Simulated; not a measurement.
Single-point calculation, with input and output: TiAs₂

System: TiAs₂ (P-3m1, 3 atoms in the cell).
Method: DFT, PBE, plane waves, PAW, no spin polarisation.

The structure was built on a prototype by a generator; it need not be a known phase.

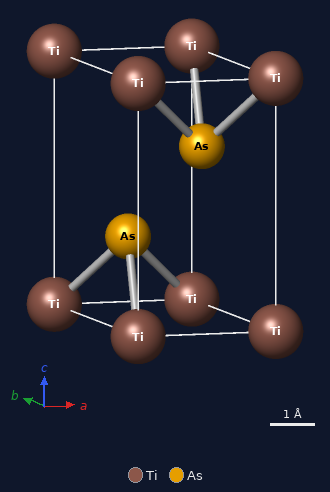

**Figure 1.** The structure as given in the input (ball-and-stick view of the cell of the calculation, seen at an oblique angle). An atom can appear more than once, as a periodic image.

Results in brief:

| quantity | value |
| --- | --- |
| outcome | converged |
| space group (tolerance 0.01 Å) | P-3m1 (164) |
| electrons treated | 42 |
| free energy | −12212.7556 eV |
| Fermi energy | 12.593 eV |
| pressure | −0.01 GPa |
| largest force (length of the vector) | 0.026 eV/Å |
| hardware | 2 threads of Arm Neoverse V1, 24 GiB of memory available, shared host |
| wall time | 36 s (CPU time 71 s) |
| peak memory | 0.97 GiB |

Remarks:

Settings chosen away from the usual ones: kpoints.mp_grid.shift = [0.5, 0.5, 0.5], scf.algorithm = "direct_min". The program warns: the k-point mesh lowers the symmetry that the run can use.

Input file:
```yaml
crystal:
  lattice:
    - [3.199775020257, -2.886762245688e-11, 0.0]
    - [-1.599887510103, 2.771086453952, 0.0]
    - [0.0, 0.0, 6.107474573]
  atoms:
    - { symbol: Ti, position: [0.0, 0.0, 0.0] }
    - { symbol: As, position: [0.3333333333333, 0.6666666666667, 0.3041090779] }
    - { symbol: As, position: [0.6666666666667, 0.3333333333333, 0.6958909221] }
basis:
  ecutwfc: 420
  ecutrho_ratio: 4
kpoints:
  mp_grid: { grid: [12, 12, 6], shift: [0.5, 0.5, 0.5] }
hamiltonian:
  xc: pbe
scf:
  occupations: { method: gaussian, width: 0.05 }
  algorithm: direct_min
output:
  forces: true
  stress: true
  write_density: true
  write_potential: true
  elf: true
  volumetric_format: npy
```

Command:
```bash
dft run input.yaml --threads 2 --pin off --max-ram 2662MiB --backend cpu --events-out ev --progress --plain --runs-dir out
```

What the program printed:
```
Warning: crystal.symmetry: narrowed to the stabiliser of the k-point mesh — unitary ops 12 → 4; excluded 8 operations that carry a point of the 12×12×6 mesh (shift [0.5, 0.5, 0.5]) off the mesh (the run samples exactly the mesh kpoints.mp_grid names, as under crystal.symmetry.detect: false, and its converged state has the mesh's symmetry, not the crystal's; ε∞, the Born charges and the force constants of a linear response (`dielectric:` by the response, `phonons.method: dfpt`) are averaged over those of the crystal's operations that the state keeps within a tolerance, where `mesh_tensors`, `unaveraged_element` or `gamma_mean_max_change_ev_ang2` stands beside them; a row that `dielectric.field_direction` solves alone is averaged likewise, with nothing beside; a Γ-centred mesh of equal divisions is mapped onto itself by every operation and keeps the whole group, as does a half-shifted one under kpoints.further_shifts: images)
Engine: dft, aarch64-unknown-linux-gnu
Pseudopotentials: kind: paw
Pseudopotential: Ti, paw, valence charge 12, recommended cutoff 420 eV (normal), Ti.paw
Pseudopotential: As, paw, valence charge 15, recommended cutoff 420 eV (normal), As.paw
Functional definition: PBE
  parameter kappa = 0.804
  parameter beta = 0.06672455060314922
  exchange = pbe_x(kappa = kappa, mu = beta*pi^2/3)
  correlation = pbe_c(beta = beta)
Crystal: 3 atoms, lattice volume = 54.154 Å³
Basis set: ecut = 420 eV, 1077 PW (Γ), exchange–correlation on 48×48×90 points (8 copies of the dense FFT grid, shifted against one another)
Bands: 26, of which v1, the nominal top of the filled ones, is band 21 counted from 1 (20 counted from 0)
Symmetry: 4 space group operations
k-points: 234 of 864
Non-local potential: Ti, projectors of the file, l = 0: 3, l = 1: 2, l = 2: 3, l = 3: 1
Non-local potential: As, projectors of the file, l = 0: 2, l = 1: 2, l = 2: 3, l = 3: 1
PAW form: soft (Blöchl's): semilocal exchange-correlation on the pseudo side does not see the compensation charge
PAW one-centre angular grid: Ti, 590 points (default); XC on 64 Gauss nodes
PAW one-centre angular grid: As, 590 points (default); XC on 64 Gauss nodes
Initial density: superposition of atomic densities (neutral atoms: chi_scale 0, normalization atom), corrected by the library's trained network
Initial wavefunctions: pseudopotential atomic-orbital guess
Functional: x = pbe(κ = 0.804, μ = 0.2195149727645171), c = pbe(β = 0.06672455060314922)
SCF iter   1: F=—  HF=-12212.756179 eV  |F-HF|=—  |Δ(HF+E_count)|=         —  Δρ=4.89e-3  dr2=1.02e-2  ethr=1.77e-3  ⟨swp⟩=5.0  Hψ=23112  notcnv=0
preconditioner: auto → Kerker (q_TF=auto, 2.615 Å⁻¹)  [metal: Δε(μ)=0.005 eV  Ē_g=6.904 eV  σ=0.050 eV  W_gap=0.06  n_scr=22 (ndim 8)  ℏωp=18.9 eV  f_vac=0.000  D(μ)=2.84/eV (n_scr^D=34)]
SCF iter   2: F=—  HF=-12212.757321 eV  |F-HF|=—  |Δ(HF+E_count)|=   1.14e-3  Δρ=2.35e-3  dr2=4.60e-3  ethr=2.42e-5  ⟨swp⟩=4.3  Hψ=16733  notcnv=0  defer=1
SCF iter   3: F=—  HF=-12212.755722 eV  |F-HF|=—  |Δ(HF+E_count)|=   1.60e-3  Δρ=4.75e-4  dr2=5.77e-4  ethr=1.10e-5  ⟨swp⟩=3.0  Hψ=14137  notcnv=0
iter 4 solved again at ethr=3.59e-9 eV; its pass at ethr=1.37e-6 eV (dr2=1.51e-6 eV) is discarded
SCF iter   4: F=—  HF=-12212.755641 eV  |F-HF|=—  |Δ(HF+E_count)|=   8.10e-5  Δρ=5.94e-5  dr2=2.09e-6  ethr=3.59e-9  ⟨swp⟩=4.5  Hψ=31765  notcnv=0
eigensolver tolerance schedule calibrated: the retry pair's looser diagonalisation under-reported the residual by θ = 0.28 (0.11/decade); ethr = c·dr2/N_el runs at the constant in force after the calibration composes with the one it found (an armed cap, an earlier calibration), c = 8.6e-2
SCF iter   5: F=—  HF=-12212.755641 eV  |F-HF|=—  |Δ(HF+E_count)|=   7.52e-7  Δρ=7.20e-6  dr2=4.01e-8  ethr=3.59e-9  ⟨swp⟩=3.0  Hψ=12124  notcnv=0
SCF iter   6: F=-12212.755641 eV  HF=-12212.755641 eV  |F-HF|=1.54e-9  |Δ(HF+E_count)|=   1.30e-8  Δρ=1.72e-6  dr2=1.63e-9  ethr=8.17e-11  ⟨swp⟩=3.6  Hψ=13443  notcnv=0
the search or the solves at the SCF's close seem to have found levels that the self-consistency loop had missed (the run counts 1). By its estimate they hold under 1e-12 electrons; where the run keeps them, the occupations were computed again with them
SCF 1 converged in 6 iterations: F = -12212.755641 eV  dr2 = 1.63e-9
  Residual-converged pass: ⟨swp⟩=5.5  Hψ=25494  notcnv=0  max |occ|·‖R‖ = 1.0e-8 eV (tolerance 1.0e-8 eV)  dr2=1.85e-9  dr2_onsite=2.76e-10  max |Δocc| = 8.4e-9
  greatest PAW one-centre occupation: 0.999 electrons in one spin orbital (limit 2), on the As atom at site 2 (counted from 0), in its partial waves of l = 2
SCF converged after 6 iterations
Stability not checked: this state was not tested for a lower state beside it, because a direct minimisation reached the state, and no test of it is asked (direct_minimisation; see scf.lower_state_search)
Free energy (F): -12212.755641 eV
Harris-Foulkes:  -12212.755641 eV  (|F-HF|=1.54e-9)
Internal energy: -12212.752118 eV  (E = F + TS)
E sigma→0 (E₀):  -12212.753879 eV
Entropy (-TS):   -0.003523 eV (-1.174 meV/atom)
Fermi energy:    12.593206 eV
--- Per-component energies (eV) ---
  E_band       = -554.759283
  E_kinetic    = 479.205380
  E_local      = -3770.796358  (includes V_loc(G=0)·N_el)
  E_nonlocal   = -1333.100914
  E_hartree    = 2028.947765
  E_xc         = -256.889279
  E_vxc        = -281.825090  (∫ρ·V_xc dr)
  E_paw        = -4717.573592  (= ΣΔE_a)
  E_vpaw       = 293.863236  (= ΣTr[D̂ρ^β])
  E_aug_tail   = 0.000144  (compensation charges beyond the density's cutoff)
  E_ewald      = -4642.545263
  E_smearing   = -0.003523  (= −TS)
  E_closure    = 0.000000  (closes the sum)
  Σ components = -12212.755641   (vs F -12212.755641, Δ=0.00e0)
--- Forces (eV/Å), atoms counted from 1 ---
  atom   1  Ti     0.00000000     0.00000000     0.00000000
  atom   2  As    -0.00902499     0.00521058    -0.02370150
  atom   3  As     0.00902499    -0.00521058     0.02370150
  max |Σ_I F_I| component: 0.00e0 eV/Å
--- Stress (GPa, compression-positive) ---
       -0.023999       0.156169      -0.063146
        0.156169       0.156329       0.036457
       -0.063146       0.036457      -0.163643
  P = ⅓ Tr σ = -0.0104 GPa (-0.104 kbar)
--- Band table (eV; the first three rows and the last of 234) ---
  k-point 0: bands = ["-44.0107", "-22.8446", "-22.8438", "-22.8433", "-22.8425", "-22.8033", "-22.8027", "-22.7942", "-22.7934", "-22.7868", "-22.7862", "-20.2776", "-20.2190", "-20.2098", "-0.6648", "1.7397", "6.9168", "12.3750", "12.6038", "12.6857", "13.8971", "14.0243", "14.6556", "15.9405", "16.3711", "17.0284"]
  k-point 1: bands = ["-44.0107", "-22.8452", "-22.8441", "-22.8432", "-22.8421", "-22.8036", "-22.8027", "-22.7941", "-22.7926", "-22.7871", "-22.7861", "-20.2777", "-20.2190", "-20.2098", "-0.5130", "1.3756", "7.6442", "11.5867", "12.5593", "12.7220", "13.9031", "13.9829", "14.4847", "15.7572", "16.3906", "17.0214"]
  k-point 2: bands = ["-44.0107", "-22.8456", "-22.8447", "-22.8430", "-22.8419", "-22.8036", "-22.8031", "-22.7933", "-22.7923", "-22.7873", "-22.7860", "-20.2778", "-20.2190", "-20.2098", "-0.3020", "0.9815", "8.7872", "10.3127", "12.6058", "12.7508", "13.8899", "13.9438", "14.3977", "15.7302", "15.9989", "17.5282"]
  k-point 233: bands = ["-43.9859", "-22.8480", "-22.8452", "-22.8297", "-22.8246", "-22.8119", "-22.8090", "-22.8054", "-22.7911", "-22.7787", "-22.7754", "-20.4265", "-20.2572", "-20.2249", "2.3329", "2.9828", "7.2790", "8.8100", "10.3555", "10.7857", "12.3412", "13.0599", "13.2948", "15.0820", "15.3481", "16.9822"]
```

File rho_z.tsv:
```
# z_ang	rho[e/angstrom^3]
# format = dft-planar-average/11
# lattice	3.199775020	-0.000000000	0.000000000
# lattice	-1.599887510	2.771086454	0.000000000
# lattice	0.000000000	0.000000000	6.107474573
# sites	3
# site	22	0.000000000	0.000000000	0.000000000
# site	33	0.000000000	1.847390969	1.857338461
# site	33	1.599887510	0.923695485	4.250136112
0.000000	1.266135e0
0.135722	1.206034e0
0.271443	1.033309e0
0.407165	7.866907e-1
0.542887	5.430785e-1
0.678608	3.745991e-1
0.814330	3.007850e-1
0.950052	2.929471e-1
1.085773	3.253046e-1
1.221495	4.126121e-1
1.357217	6.095410e-1
1.492938	9.741764e-1
1.628660	1.467413e0
1.764382	1.878499e0
1.900103	1.948029e0
2.035825	1.622617e0
2.171547	1.114021e0
2.307268	6.767056e-1
2.442990	4.105123e-1
2.578711	2.782899e-1
2.714433	2.147737e-1
2.850155	1.814794e-1
2.985876	1.657253e-1
3.121598	1.657253e-1
3.257320	1.814794e-1
3.393041	2.147737e-1
3.528763	2.782899e-1
3.664485	4.105123e-1
3.800206	6.767056e-1
3.935928	1.114021e0
4.071650	1.622617e0
4.207371	1.948029e0
4.343093	1.878499e0
4.478815	1.467413e0
4.614536	9.741764e-1
4.750258	6.095410e-1
4.885980	4.126121e-1
5.021701	3.253046e-1
5.157423	2.929471e-1
5.293145	3.007850e-1
5.428866	3.745991e-1
5.564588	5.430785e-1
5.700310	7.866907e-1
5.836031	1.033309e0
5.971753	1.206034e0
```

File v_z.tsv:
```
# z_ang	v_es[eV]	v_tot[eV]
# format = dft-planar-average/11
# xc	pbe
# density_cutoff_ev	1680
# datasets	Ti=:simpson_from_first_knot:soft	As=:simpson_from_first_knot:soft
# lattice	3.199775020	-0.000000000	0.000000000
# lattice	-1.599887510	2.771086454	0.000000000
# lattice	0.000000000	0.000000000	6.107474573
# sites	3
# site	22	0.000000000	0.000000000	0.000000000
# site	33	0.000000000	1.847390969	1.857338461
# site	33	1.599887510	0.923695485	4.250136112
0.000000	2.171819e0	-9.861785e0
0.135722	2.445908e0	-9.531022e0
0.271443	3.245334e0	-8.550457e0
0.407165	4.510506e0	-6.984620e0
0.542887	6.113759e0	-4.986612e0
0.678608	7.810597e0	-2.882817e0
0.814330	9.171809e0	-1.260584e0
0.950052	9.600021e0	-8.395383e-1
1.085773	9.082978e0	-1.612787e0
1.221495	8.447852e0	-2.611691e0
1.357217	8.301246e0	-3.144595e0
1.492938	8.673813e0	-3.135196e0
1.628660	9.276590e0	-2.778853e0
1.764382	9.754586e0	-2.389166e0
1.900103	9.872659e0	-2.199437e0
2.035825	9.615298e0	-2.221476e0
2.171547	9.196569e0	-2.241827e0
2.307268	8.989710e0	-1.908887e0
2.442990	9.373902e0	-9.294577e-1
2.578711	1.050753e1	7.556810e-1
2.714433	1.208461e1	2.806394e0
2.850155	1.343049e1	4.518225e0
2.985876	1.406795e1	5.347609e0
3.121598	1.406795e1	5.347609e0
3.257320	1.343049e1	4.518225e0
3.393041	1.208461e1	2.806394e0
3.528763	1.050753e1	7.556810e-1
3.664485	9.373902e0	-9.294577e-1
3.800206	8.989710e0	-1.908887e0
3.935928	9.196569e0	-2.241827e0
4.071650	9.615298e0	-2.221476e0
4.207371	9.872659e0	-2.199437e0
4.343093	9.754586e0	-2.389166e0
4.478815	9.276590e0	-2.778853e0
4.614536	8.673813e0	-3.135196e0
4.750258	8.301246e0	-3.144595e0
4.885980	8.447852e0	-2.611691e0
5.021701	9.082978e0	-1.612787e0
5.157423	9.600021e0	-8.395383e-1
5.293145	9.171809e0	-1.260584e0
5.428866	7.810597e0	-2.882817e0
5.564588	6.113759e0	-4.986612e0
5.700310	4.510506e0	-6.984620e0
5.836031	3.245334e0	-8.550457e0
5.971753	2.445908e0	-9.531022e0
```

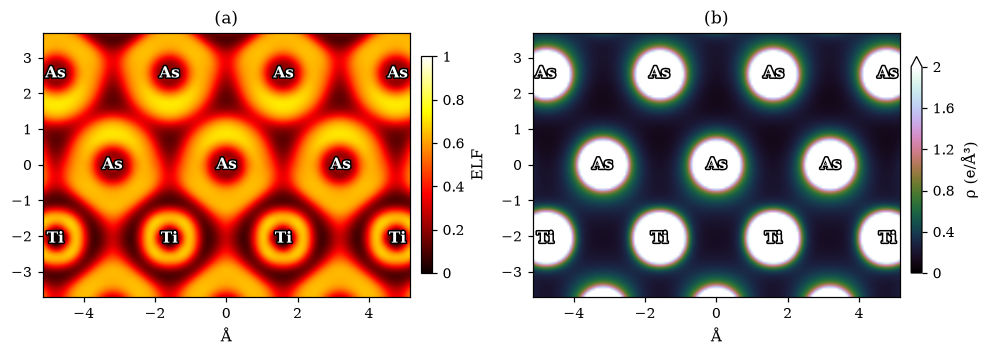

**Figure 2.** (a) ELF; (b) valence charge density (pseudo) on the (011) plane of the conventional cell. The section cuts through Ti and As sites. Ti–As (2.62 Å): the density is about 0.34 e/Å³ at the midpoint; the ELF is about 0.45 at the midpoint (a polar contact without a shared pair, in a metal). Away from the nuclei the density in this plane falls to 0.11 e/Å³ at its lowest. The strong features right at Ti lie inside the PAW spheres (semicore, d or f shells) and say nothing about bonding. In a PAW calculation such maps are meaningful between the atoms, not at the nuclei.

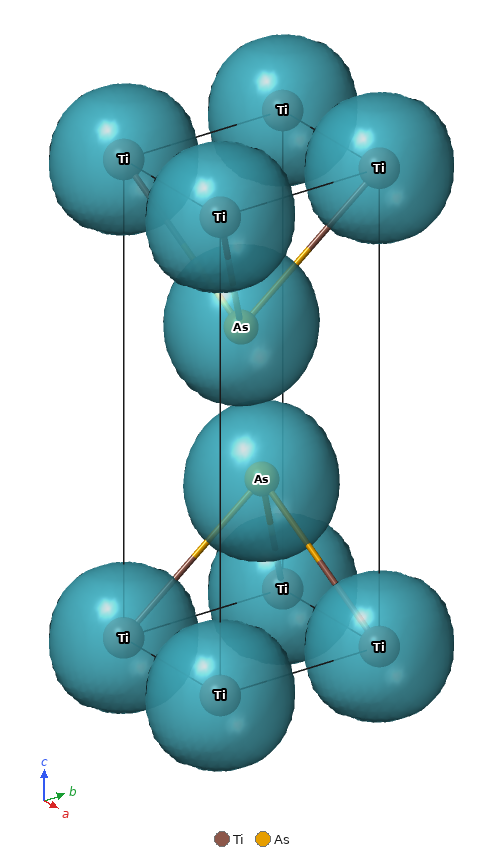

**Figure 3.** Isosurface of the valence charge density (pseudo) at 0.5 e/Å³ (cyan), seen slightly off an axis. Sticks mark near contacts. The outline is the cell set on symmetry axes. At this value the density breaks into separate islands; it holds about 80 % of the electrons treated as valence (semicore included). It is pinched off along the Ti–As (2.62 Å) contacts. On the grid the lowest density along these lines, outside the cores, is 0.32 e/Å³ (Ti–As, 2.62 Å).

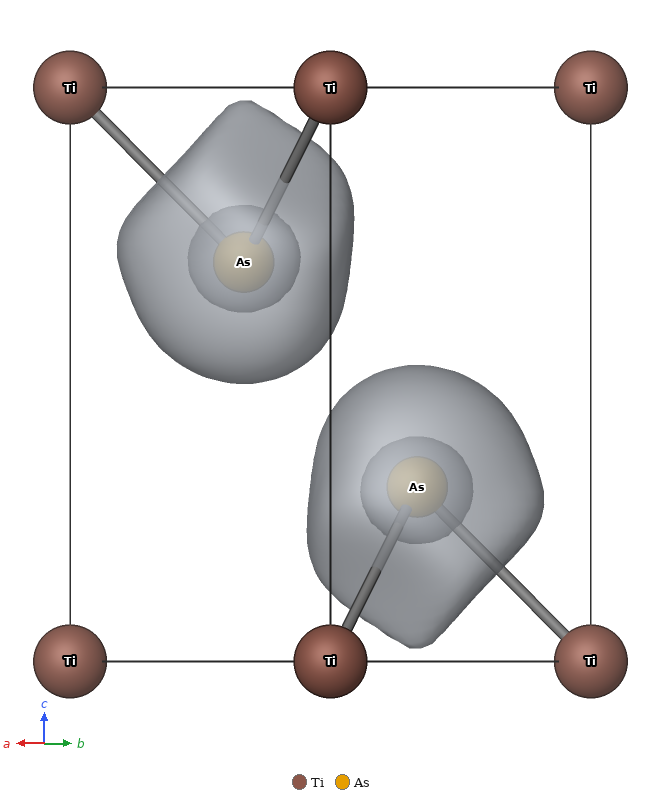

**Figure 4.** Isosurface of the ELF at 0.5 (grey), seen along [110]. Core shells and regions of very low density are left out. Sticks mark near contacts. The outline is the cell set on symmetry axes. Along the contacts the grid gives the following. Ti–As (2.62 Å): the ELF is about 0.45 at the midpoint (a polar contact without a shared pair, in a metal).
